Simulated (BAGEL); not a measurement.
# One shape, several levels: doublet BH2SeF+

We compute a comparison of 5 runs (UHF/STO-3G, ROHF/6-31G*, UHF/6-31G*, ROHF/aug-cc-pVDZ, UHF/aug-cc-pVDZ) of doublet BH2SeF+. 

The calculation is run with BAGEL 1.2.2.

5 further runs of the same task are left out: 4 that didn't finish, 1 set aside as unsound or not needed.

### 1 Starting point

The species is BH2SeF+ (5 atoms), meant as a doublet with charge +1. SMILES of the parent species: `FB[SeH]`. Geometry: relaxed at PBE0-D4/def2-TZVP. This is one conformer, not always the lowest. That shape belongs to the parent species and isn't relaxed for this state.

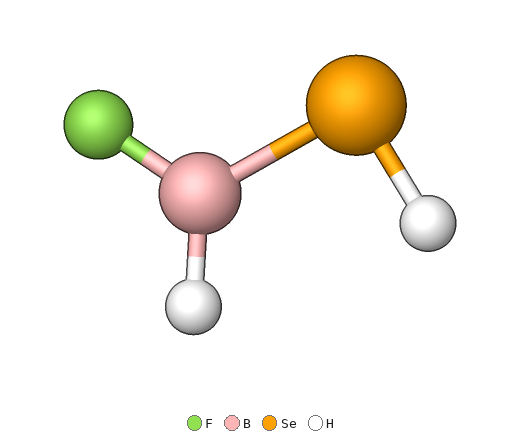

Viewed from a chosen angle; fluorine green, boron pink, selenium orange, hydrogen white.

### 2 A single-point energy at UHF/STO-3G (density fitting with qzvpp-jkfit) (run 1)

The input, job.json:

```json
{ "bagel" : [

{
  "title" : "molecule",
  "basis" : "sto-3g",
  "df_basis" : "qzvpp-jkfit",
  "angstrom" : true,
  "geometry" : [
    { "atom" : "F", "xyz" : [   -0.285900,   -1.627200,    0.824300 ] },
    { "atom" : "B", "xyz" : [   -0.277500,   -0.532200,    0.087000 ] },
    { "atom" : "Se", "xyz" : [    1.102200,    0.780000,    0.426200 ] },
    { "atom" : "H", "xyz" : [   -1.106900,   -0.379300,   -0.757500 ] },
    { "atom" : "H", "xyz" : [    0.618000,    1.685000,   -0.621400 ] }
  ]
},
{ "title" : "uhf", "charge" : 1, "nopen" : 1 },
{ "title" : "print", "file" : "orbitals.molden", "orbitals" : true }

]}
```

Started as:

```console
$ BAGEL_NUM_THREADS=1 BAGEL job.json > job.out
```

The log of the run:

```text
* using 1 threads per process

  ===============================================================
  ===============================================================

  *** Geometry ***

  { "atom" : "F", "xyz" : [     -0.540273,     -3.074962,      1.557701 ] },
  { "atom" : "B", "xyz" : [     -0.524399,     -1.005712,      0.164406 ] },
  { "atom" : "Se", "xyz" : [      2.082856,      1.473986,      0.805401 ] },
  { "atom" : "H", "xyz" : [     -2.091738,     -0.716773,     -1.431468 ] },
  { "atom" : "H", "xyz" : [      1.167851,      3.184189,     -1.174276 ] },

  Number of auxiliary basis functions:      454

  Since a DF basis is specified, we compute 2- and 3-index integrals:
    o Being stored without compression. Storage requirement is 0.003 GB

  Number of basis functions:       30
  Number of electrons      :       50

    * METHOD: MOLECULE                             0.15

  *** Open-shell HF ***

  === Nuclear Repulsion ===
   147.9627239064

      * DIIS with orbital gradients will be used.

  === UHF iteration (sto-3g) ===
      0      -2496.84955762          0.03287729           0.04
      1      -2496.92389993          0.01319938           0.04
      2      -2496.93331503          0.00489425           0.04
      3      -2496.93478370          0.00052239           0.04
      4      -2496.93491667          0.00006130           0.04
      5      -2496.93494685          0.00002642           0.04
      6      -2496.93495804          0.00002085           0.05
      7      -2496.93496703          0.00001080           0.04
      8      -2496.93496754          0.00000368           0.04
      9      -2496.93496770          0.00000085           0.04
     10      -2496.93496778          0.00000028           0.04
     11      -2496.93496781          0.00000015           0.04
     12      -2496.93496782          0.00000006           0.04
     13      -2496.93496782          0.00000001           0.04
    * SCF iteration converged.

    * S^2 (UHF) is 0.7578

    * Permanent dipole moment:
           (    0.285530,    -0.686053,     0.721410) a.u.

    * METHOD: UHF                                  0.73

    * METHOD: PRINT                                0.00

  ===============================================================
```

Run time: 1.1 s. Hardware: 1 thread of Arm Neoverse V1, shared host; peak memory 0.084 GiB.

### 3 The energy at ROHF/6-31G(d) (density fitting with qzvpp-jkfit, spherical functions) (run 2)

The input, input.json:

```json
{ "bagel" : [

{
  "title" : "molecule",
  "basis" : "6-31gs.json",
  "df_basis" : "qzvpp-jkfit",
  "angstrom" : true,
  "geometry" : [
    { "atom" : "F", "xyz" : [   -0.285900,   -1.627200,    0.824300 ] },
    { "atom" : "B", "xyz" : [   -0.277500,   -0.532200,    0.087000 ] },
    { "atom" : "Se", "xyz" : [    1.102200,    0.780000,    0.426200 ] },
    { "atom" : "H", "xyz" : [   -1.106900,   -0.379300,   -0.757500 ] },
    { "atom" : "H", "xyz" : [    0.618000,    1.685000,   -0.621400 ] }
  ]
},
{
  "title" : "rohf",
  "charge" : 1,
  "nopen" : 1
},
{
  "title" : "print",
  "file" : "orbitals.molden",
  "orbitals" : true
}

]}
```

The basis set 6-31G* is read from a file made from the Basis Set Exchange's data (not shown).

Started as:

```console
$ BAGEL_NUM_THREADS=1 BAGEL input.json > input.out
```

The log of the run:

```text
* using 1 threads per process

  ===============================================================
  ===============================================================

  *** Geometry ***

  { "atom" : "F", "xyz" : [     -0.540273,     -3.074962,      1.557701 ] },
  { "atom" : "B", "xyz" : [     -0.524399,     -1.005712,      0.164406 ] },
  { "atom" : "Se", "xyz" : [      2.082856,      1.473986,      0.805401 ] },
  { "atom" : "H", "xyz" : [     -2.091738,     -0.716773,     -1.431468 ] },
  { "atom" : "H", "xyz" : [      1.167851,      3.184189,     -1.174276 ] },

  Number of auxiliary basis functions:      454

  Since a DF basis is specified, we compute 2- and 3-index integrals:
    o Being stored without compression. Storage requirement is 0.015 GB

  Number of basis functions:       64
  Number of electrons      :       50

    * METHOD: MOLECULE                             0.21

  *** Open-shell HF ***

  === Nuclear Repulsion ===
   147.9627239064

      * DIIS with orbital gradients will be used.

  === ROHF iteration (6-31gs.json) ===
      0      -2524.42399757          0.03938285           0.11
      1      -2524.51182681          0.02533499           0.10
      2      -2524.53696099          0.01611878           0.11
      3      -2524.55388403          0.00096666           0.11
      4      -2524.55406830          0.00017543           0.11
      5      -2524.55407625          0.00006720           0.11
      6      -2524.55407756          0.00002195           0.11
      7      -2524.55407766          0.00000508           0.11
      8      -2524.55407766          0.00000147           0.11
      9      -2524.55407766          0.00000049           0.11
     10      -2524.55407766          0.00000025           0.11
     11      -2524.55407766          0.00000015           0.11
     12      -2524.55407766          0.00000011           0.11
     13      -2524.55407766          0.00000007           0.11
     14      -2524.55407766          0.00000003           0.11
     15      -2524.55407766          0.00000001           0.11
     16      -2524.55407766          0.00000001           0.10
    * SCF iteration converged.

    * S^2 (ROHF) is 0.7500

    * Permanent dipole moment:
           (    0.022687,    -0.988828,     0.692744) a.u.

    * METHOD: ROHF                                 2.01

    * METHOD: PRINT                                0.01

  ===============================================================
```

Run time: 2.4 s. Hardware: 1 thread of Arm Neoverse V1, shared host; peak memory 0.093 GiB.

Runs 3 to 4 aren't shown in full; the table further down has their settings and results.

### 4 The energy at UHF/aug-cc-pVDZ (density fitting with qzvpp-jkfit) (run 5)

The input, hf.json:

```json
{ "bagel": [

{
  "title": "molecule",
  "basis": "aug-cc-pvdz.json",
  "df_basis": "qzvpp-jkfit",
  "angstrom": true,
  "geometry": [
    { "atom": "F", "xyz": [   -0.285900,   -1.627200,    0.824300 ] },
    { "atom": "B", "xyz": [   -0.277500,   -0.532200,    0.087000 ] },
    { "atom": "Se", "xyz": [    1.102200,    0.780000,    0.426200 ] },
    { "atom": "H", "xyz": [   -1.106900,   -0.379300,   -0.757500 ] },
    { "atom": "H", "xyz": [    0.618000,    1.685000,   -0.621400 ] }
  ]
},
{
  "title": "uhf",
  "charge": 1,
  "nopen": 1
},
{
  "title": "print",
  "file": "orbitals.molden",
  "orbitals": true
}

]}
```

The basis set aug-cc-pVDZ is read from a file made from the Basis Set Exchange's data (not shown).

Started as:

```console
$ BAGEL_NUM_THREADS=1 BAGEL hf.json > hf.out
```

The log of the run:

```text
* using 1 threads per process

  ===============================================================
  ===============================================================

  *** Geometry ***

  { "atom" : "F", "xyz" : [     -0.540273,     -3.074962,      1.557701 ] },
  { "atom" : "B", "xyz" : [     -0.524399,     -1.005712,      0.164406 ] },
  { "atom" : "Se", "xyz" : [      2.082856,      1.473986,      0.805401 ] },
  { "atom" : "H", "xyz" : [     -2.091738,     -0.716773,     -1.431468 ] },
  { "atom" : "H", "xyz" : [      1.167851,      3.184189,     -1.174276 ] },

  Number of auxiliary basis functions:      454

  Since a DF basis is specified, we compute 2- and 3-index integrals:
    o Being stored without compression. Storage requirement is 0.036 GB

  Number of basis functions:      100
  Number of electrons      :       50

    * METHOD: MOLECULE                             0.25

  *** Open-shell HF ***

  === Nuclear Repulsion ===
   147.9627239064

      * DIIS with orbital gradients will be used.

  === UHF iteration (aug-cc-pvdz.json) ===
      0      -2524.60699048          0.03477797           0.18
      1      -2524.76255728          0.02383483           0.18
      2      -2524.81439243          0.01335046           0.18
      3      -2524.84933203          0.00168257           0.18
      4      -2524.84995273          0.00040045           0.18
      5      -2524.85001608          0.00010731           0.19
      6      -2524.85002957          0.00002752           0.18
      7      -2524.85003192          0.00000715           0.19
      8      -2524.85003252          0.00000246           0.18
      9      -2524.85003276          0.00000089           0.19
     10      -2524.85003284          0.00000044           0.18
     11      -2524.85003287          0.00000026           0.18
     12      -2524.85003288          0.00000014           0.18
     13      -2524.85003288          0.00000005           0.18
     14      -2524.85003288          0.00000002           0.18
     15      -2524.85003288          0.00000001           0.18
     16      -2524.85003288          0.00000001           0.19
    * SCF iteration converged.

    * S^2 (UHF) is 0.7606

    * Permanent dipole moment:
           (    0.014550,    -1.014575,     0.702997) a.u.

    * METHOD: UHF                                  3.39

    * METHOD: PRINT                                0.02

  ===============================================================
```

Wall time 3.9 s (1 thread of Arm Neoverse V1, shared host); peak memory 0.13 GiB.

### 5 Overview of the runs

```
run                                                                level   energy (Eh)   ⟨S²⟩  wall time
  1                        UHF/STO-3G (density fitting with qzvpp-jkfit)  -2496.934968  0.758      1.1 s
  2  ROHF/6-31G* (density fitting with qzvpp-jkfit, spherical functions)  -2524.554078  0.750      2.4 s
  3   UHF/6-31G* (density fitting with qzvpp-jkfit, spherical functions)  -2524.558190  0.760      2.6 s
  4                  ROHF/aug-cc-pVDZ (density fitting with qzvpp-jkfit)  -2524.845885  0.750      3.9 s
  5                   UHF/aug-cc-pVDZ (density fitting with qzvpp-jkfit)  -2524.850033  0.761      3.9 s
```

### 6 Summary of results

| quantity | value |
| --- | --- |
| run 5: total energy | -2524.85003 Eh |
| run 5: ⟨S²⟩ | 0.761 |

In run 1 the basis is minimal, so the values are rough. All runs together took 14 s, the longest 3.9 s.
